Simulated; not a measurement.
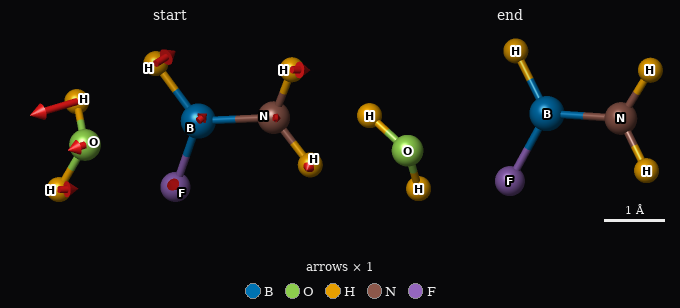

The structure of BNH$_{5}$OF before (left) and after (right) a relaxation, at one scale. The red arrows give the displacements, at their true length.

A ball-and-stick model, seen at a tilt.

The run was meant to prepare an end point of a later path (reaction) calculation, from a guessed geometry; whether the relaxed structure still is that end point isn't judged here.

These are results of RHF/def2-SVP, not measurements.

The input:
```yaml
crystal:
  periodic: [false, false, false]
  atoms:
    - { symbol: B, position_ang: [0.116197, 0.456509, -0.433979] }
    - { symbol: O, position_ang: [-0.022817, 0.145653, 2.162862] }
    - { symbol: H, position_ang: [-0.820835, -0.355841, 2.232249] }
    - { symbol: "N", position_ang: [1.344183, 0.056463, -0.945977] }
    - { symbol: H, position_ang: [1.499376, -0.851963, -1.334905] }
    - { symbol: H, position_ang: [2.164418, 0.610419, -0.832349] }
    - { symbol: F, position_ang: [-0.951456, -0.328535, -0.577372] }
    - { symbol: H, position_ang: [-0.023996, 1.541116, 0.044752] }
    - { symbol: H, position_ang: [-0.29157, 1.006979, 1.815318] }
basis:
  gaussian: { orbitals: def2-SVP }
hamiltonian:
  xc: hf
relax:
  f_tol: 0.03
  max_steps: 50
```

Launched with:
```bash
dft run input.yaml --threads 1 --pin off --max-ram 2048MiB --backend cpu --events-out ev --progress --plain --runs-dir out
```

Summarise the run.

Answer. After 11 geometry steps the energy has fallen by 4.14 kcal/mol. The largest force component goes from 1.2 to 0.025 eV/Å. The atom that moves furthest after the best rigid fit is H9 (0.90 Å). By element the largest moves are H 0.90 Å, O 0.33 Å, F 0.24 Å, B 0.21 Å, N 0.13 Å. Some distances before and after: O2–H9 0.967 → 0.945 Å, B1–F7 1.333 → 1.339 Å.

Limits of the set-up: Hartree-Fock leaves out electron correlation.

The run behind this (9 atoms in its input) took 18 s on one thread of Arm Neoverse V2, with a peak memory of 0.13 GiB. The host was shared, so the time is rough. The program was a development build.
